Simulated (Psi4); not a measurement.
# U-wB97M-V/def2-TZVPP run of CH3O (SMILES [CH2]O)

Aim: the vertical ionisation energy of CH3O at U-wB97M-V/def2-TZVPP, from 2 runs. 

The calculation is run with Psi4 1.11.

1 further run of the same task is left out (set aside as unsound or not needed).

## Step 1: The system as given

The species is CH3O (5 atoms), meant as a doublet with charge 0. SMILES: `[CH2]O`. The coordinates come from a PBE0-D4/def2-TZVP relaxation. This is one conformer, not always the lowest.

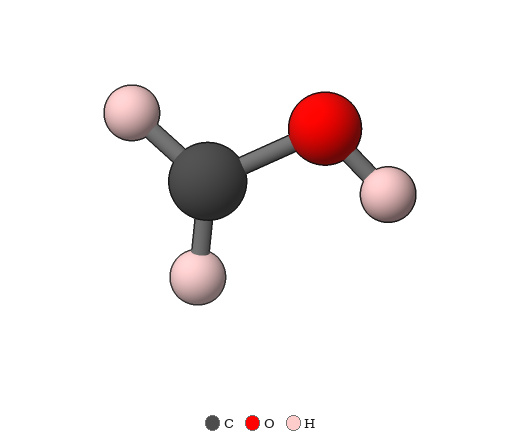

The structure, seen from a chosen angle (carbon dark grey, oxygen red, hydrogen pink).

## Step 2: A single-point energy at U-wB97M-V/def2-TZVPP

File ch3o.xyz:

```xyz
5
CH3O
C     -0.327200    -0.313600     0.020200
O      0.269400     0.900700     0.120200
H     -1.375200    -0.266500    -0.236200
H      0.274300    -1.179600    -0.230000
H      1.208500     0.785300     0.284400
```

File job.py:

```python
import psi4

psi4.set_memory('1600 MB')
psi4.set_num_threads(1)
psi4.set_output_file('psi4.out', False)

with open('ch3o.xyz') as f:
    atoms = ''.join(f.readlines()[2:])
geom = psi4.geometry('0 2\n' + atoms + 'symmetry c1\nno_reorient\nno_com')

options = {'basis': 'def2-TZVPP', 'reference': 'uks', 'puream': True, 'e_convergence': 1e-09, 'd_convergence': 1e-08, 'scf_type': 'pk', 'dft_radial_points': 99, 'dft_spherical_points': 590, 'maxiter': 200}
psi4.set_options(options)

e_tot = psi4.energy("wb97m-v", molecule=geom)
print('E =', round(e_tot, 9))
```

Launch:

```console
$ python job.py
```

psi4.out:

```text
Psi4 1.11 release

   => Loading Basis Set <=

    Name: DEF2-TZVPP
    Role: ORBITAL
    Keyword: BASIS

         ---------------------------------------------------------
                                   SCF
                              UKS Reference
                        1 Threads,   1525 MiB Core
         ---------------------------------------------------------

  ==> Geometry <==

    Molecular point group: c1
    Full point group: C1

    Geometry (in Angstrom), charge = 0, multiplicity = 2:

       Center              X                  Y                   Z               Mass
    ------------   -----------------  -----------------  -----------------  -----------------
         C           -0.327200000000    -0.313600000000     0.020200000000    12.000000000000
         O            0.269400000000     0.900700000000     0.120200000000    15.994914619570
         H           -1.375200000000    -0.266500000000    -0.236200000000     1.007825032230
         H            0.274300000000    -1.179600000000    -0.230000000000     1.007825032230
         H            1.208500000000     0.785300000000     0.284400000000     1.007825032230

  Running in c1 symmetry.

  Rotational constants: A =      5.30798  B =      0.86397  C =      0.75029 [cm^-1]
  Rotational constants: A = 159129.23728  B =  25901.13130  C =  22493.13562 [MHz]
  Nuclear repulsion =   35.444448525941397

  Charge       = 0
  Multiplicity = 2
  Electrons    = 17
  Nalpha       = 9
  Nbeta        = 8

  ==> Algorithm <==

  SCF Algorithm Type is PK.
  DIIS enabled.
  MOM disabled.
  Fractional occupation disabled.
  Guess Type is SAD.
  Energy threshold   = 1.00e-09
  Density threshold  = 1.00e-08
  Integral threshold = 1.00e-12

  ==> Primary Basis <==

  Basis Set: DEF2-TZVPP
    Blend: DEF2-TZVPP
    Number of shells: 40
    Number of basis functions: 104
    Number of Cartesian functions: 117
    Spherical Harmonics?: true
    Max angular momentum: 3

  ==> DFT Potential <==

   => LibXC <=

    Version 7.1.2

   => Composite Functional: WB97M-V <=

    wB97M-V Hyb-GGA Exchange-Correlation Functional

    Deriv               =              1
    GGA                 =           TRUE
    Meta                =           TRUE

    Exchange Hybrid     =           TRUE
    MP2 Hybrid          =          FALSE

   => Exchange-Correlation Functionals <=

    1.0000   wB97M-V exchange-correlation functional

   => Exact (HF) Exchange <=

    0.8500            HF,LR [omega = 0.3000]
    0.1500               HF

   => LibXC Density Thresholds  <==

    XC_HYB_MGGA_XC_WB97M_V:  1.00E-13

   => VV10 Non-Local Parameters <=

    VV10 B              =     6.0000E+00
    VV10 C              =     1.0000E-02

   => Molecular Quadrature <=

    Radial Scheme          =       TREUTLER
    Pruning Scheme         =           NONE
    Nuclear Scheme         =       TREUTLER

    Blocking Scheme        =         OCTREE
    BS radius alpha        =              1
    Pruning alpha          =              1
    Radial Points          =             99
    Spherical Points       =            590
    Total Points           =         281246
    Total Blocks           =           2080
    Max Points             =            256
    Max Functions          =            104
    Weights Tolerance      =       1.00E-15

  ==> Integral Setup <==

  Using in-core PK algorithm.
   Calculation information:
      Number of atoms:                   5
      Number of AO shells:              40
      Number of primitives:             64
      Number of atomic orbitals:       117
      Number of basis functions:       104

      Integral cutoff                 1.00e-12
      Number of threads:                 1

  Performing in-core PK
  Using 44725590 doubles for integral storage.
  We computed 334613 shell quartets total.
  Whereas there are 336610 unique shell quartets.

  Computing range-separated integrals for PK
  We computed 334613 wK shell quartets total.
  Whereas there are 336610 wK unique shell quartets.

  ==> DiskJK: Disk-Based J/K Matrices <==

    J tasked:                  Yes
    K tasked:                  Yes
    wK tasked:                 Yes
    Omega:               3.000E-01
    Memory [MiB]:              892
    Schwarz Cutoff:          1E-12

  Cached 12.5% of DFT collocation blocks in 0.237 [GiB].

  Minimum eigenvalue in the overlap matrix is 5.9715570372E-04.
  Reciprocal condition number of the overlap matrix is 9.1277793803E-05.
    Using symmetric orthogonalization.

  ==> Pre-Iterations <==

  SCF Guess: Superposition of Atomic Densities via on-the-fly atomic UHF (no occupation information).

   -------------------------
    Irrep   Nso     Nmo
   -------------------------
     A        104     104
   -------------------------
    Total     104     104
   -------------------------

  ==> Iterations <==

                        Total Energy        Delta E     RMS |[F,P]|

   @UKS iter SAD:  -114.46422236500307   -1.14464e+02   0.00000e+00
   @UKS iter   1:  -114.96850503065266   -5.04283e-01   4.47002e-03 ADIIS/DIIS
   @UKS iter   2:  -115.00089990510226   -3.23949e-02   4.00559e-03 ADIIS/DIIS
   @UKS iter   3:  -115.05886185241094   -5.79619e-02   5.83594e-04 ADIIS/DIIS
   @UKS iter   4:  -115.06021940193801   -1.35755e-03   1.58700e-04 ADIIS/DIIS
   @UKS iter   5:  -115.06040620329767   -1.86801e-04   4.04548e-05 DIIS
   @UKS iter   6:  -115.06042769855281   -2.14953e-05   1.45105e-05 DIIS
   @UKS iter   7:  -115.06043317555633   -5.47700e-06   4.75460e-06 DIIS
   @UKS iter   8:  -115.06043367726879   -5.01712e-07   8.98097e-07 DIIS
   @UKS iter   9:  -115.06043369418502   -1.69162e-08   2.67142e-07 DIIS
   @UKS iter  10:  -115.06043369553112   -1.34609e-09   7.46819e-08 DIIS
   @UKS iter  11:  -115.06043369564551   -1.14397e-10   2.00743e-08 DIIS
   @UKS iter  12:  -115.06043369565606   -1.05445e-11   6.62776e-09 DIIS
  Energy and wave function converged.

  ==> Post-Iterations <==

   Electrons on quadrature grid:
      Nalpha   =    8.9999999774 ; deviation = -2.262e-08
      Nbeta    =    7.9999999769 ; deviation = -2.311e-08
      Ntotal   =   16.9999999543 ; deviation = -4.572e-08

   @Spin Contamination Metric:   3.014801012E-03
   @S^2 Expected:                7.500000000E-01
   @S^2 Observed:                7.530148010E-01
   @S   Expected:                5.000000000E-01
   @S   Observed:                5.000000000E-01

    Orbital Energies [Eh]
    ---------------------

    Alpha Occupied:

       1A    -19.367819     2A    -10.384437     3A     -1.192036
       4A     -0.790379     5A     -0.643166     6A     -0.562838
       7A     -0.514804     8A     -0.462850     9A     -0.269770

    Alpha Virtual:

      10A      0.088258    11A      0.147330    12A      0.186055
      13A      0.224044    14A      0.290650    15A      0.299265
      16A      0.335706    17A      0.419383    18A      0.449611
      19A      0.512567    20A      0.535712    21A      0.556144
      22A      0.560970    23A      0.598376    24A      0.672347
      25A      0.784507    26A      0.794182    27A      0.831333
      28A      0.902931    29A      0.962830    30A      1.010428
      31A      1.022688    32A      1.115465    33A      1.179866
      34A      1.247988    35A      1.316519    36A      1.353542
      37A      1.452914    38A      1.499115    39A      1.506133
      40A      1.565994    41A      1.661711    42A      1.816387
      43A      1.922759    44A      1.946873    45A      1.978335
      46A      2.071769    47A      2.167144    48A      2.461637
      49A      2.516540    50A      2.616942    51A      2.668069
      52A      2.753947    53A      2.826137    54A      2.877360
      55A      2.918065    56A      2.970806    57A      2.987856
      58A      3.044365    59A      3.053957    60A      3.173935
      61A      3.220203    62A      3.262389    63A      3.387906
      64A      3.418205    65A      3.472419    66A      3.498502
      67A      3.554168    68A      3.632677    69A      3.664815
      70A      3.767053    71A      3.796525    72A      3.909589
      73A      3.925614    74A      3.964550    75A      4.010246
      76A      4.084829    77A      4.142644    78A      4.190983
      79A      4.300333    80A      4.462952    81A      4.576071
      82A      4.639857    83A      4.803931    84A      4.893738
      85A      4.898894    86A      4.971573    87A      5.026440
      88A      5.155637    89A      5.377586    90A      5.434059
      91A      5.662779    92A      5.854173    93A      6.017273
      94A      6.232563    95A      6.551260    96A      6.708920
      97A      6.795879    98A      6.839880    99A      6.900688
     100A      7.074425   101A      7.448729   102A      7.511964
     103A     23.469417   104A     44.154343

    Beta Occupied:

       1A    -19.362444     2A    -10.371971     3A     -1.179898
       4A     -0.765053     5A     -0.630532     6A     -0.550820
       7A     -0.473442     8A     -0.451305

    Beta Virtual:

       9A      0.052011    10A      0.090844    11A      0.152495
      12A      0.189664    13A      0.226149    14A      0.286433
      15A      0.319383    16A      0.334091    17A      0.431978
      18A      0.461186    19A      0.531400    20A      0.541808
      21A      0.571060    22A      0.572153    23A      0.604678
      24A      0.687092    25A      0.785268    26A      0.807628
      27A      0.851492    28A      0.909448    29A      0.973040
      30A      1.021986    31A      1.040874    32A      1.134500
      33A      1.194161    34A      1.257744    35A      1.323085
      36A      1.359888    37A      1.466783    38A      1.516099
      39A      1.571245    40A      1.594722    41A      1.690892
      42A      1.829891    43A      1.937264    44A      1.958896
      45A      1.985631    46A      2.086782    47A      2.177450
      48A      2.484549    49A      2.545396    50A      2.640751
      51A      2.691961    52A      2.811549    53A      2.874876
      54A      2.910510    55A      2.967189    56A      2.995649
      57A      3.046906    58A      3.096471    59A      3.104856
      60A      3.194781    61A      3.249042    62A      3.290302
      63A      3.396637    64A      3.442350    65A      3.497723
      66A      3.522037    67A      3.572111    68A      3.660876
      69A      3.685944    70A      3.790123    71A      3.817121
      72A      3.925891    73A      3.937348    74A      3.984859
      75A      4.021358    76A      4.098643    77A      4.158063
      78A      4.200144    79A      4.313293    80A      4.487172
      81A      4.593235    82A      4.693086    83A      4.834270
      84A      4.934545    85A      4.952015    86A      5.002459
      87A      5.060322    88A      5.221151    89A      5.444030
      90A      5.479490    91A      5.690222    92A      5.876714
      93A      6.039825    94A      6.253696    95A      6.573197
      96A      6.723711    97A      6.812737    98A      6.859947
      99A      6.910565   100A      7.081792   101A      7.457252
     102A      7.522037   103A     23.486899   104A     44.159467

    Final Occupation by Irrep:
              A
    DOCC [     8 ]
    SOCC [     1 ]
    NA   [     9 ]
    NB   [     8 ]

  @UKS Final Energy:  -115.06043369565606

   => Energetics <=

    Nuclear Repulsion Energy =             35.4444485259413966
    One-Electron Energy =                -226.3809171482573106
    Two-Electron Energy =                  86.4929141082528474
    DFT Exchange-Correlation Energy =     -10.6868352554698927
    Empirical Dispersion Energy =           0.0000000000000000
    VV10 Nonlocal Energy =                  0.0699560738768926
    Total Energy =                       -115.0604336956560587

  UHF NO Occupations:
  HONO-2 :    7  A 1.9996115
  HONO-1 :    8  A 1.9992773
  HONO-0 :    9  A 1.0000000
  LUNO+0 :   10  A 0.0007227
  LUNO+1 :   11  A 0.0003885
  LUNO+2 :   12  A 0.0002201
  LUNO+3 :   13  A 0.0001475

Computation Completed

Properties will be evaluated at   0.000000,   0.000000,   0.000000 [a0]

Properties computed using the SCF density matrix

 Multipole Moments:

 ------------------------------------------------------------------------------------
     Multipole            Electronic (a.u.)      Nuclear  (a.u.)        Total (a.u.)
 ------------------------------------------------------------------------------------

 L = 1.  Multiply by 2.5417464519 to convert [e a0] to [Debye]
 Dipole X            :         -0.0483232            0.5661619            0.5178388
 Dipole Y            :         -9.0843517            8.8121709           -0.2721808
 Dipole Z            :         -1.7746973            1.7026432           -0.0720540
 Magnitude           :                                                    0.5894329

 ------------------------------------------------------------------------------------

	total time  =        145 seconds =       2.42 minutes
```

The script printed:

```text
E = -115.060433696
```

It took 2.5 min on 1 thread of AMD EPYC 7R43 (Zen 3), shared host; peak memory 0.8 GiB.

(Continued in part 2 of 2.)
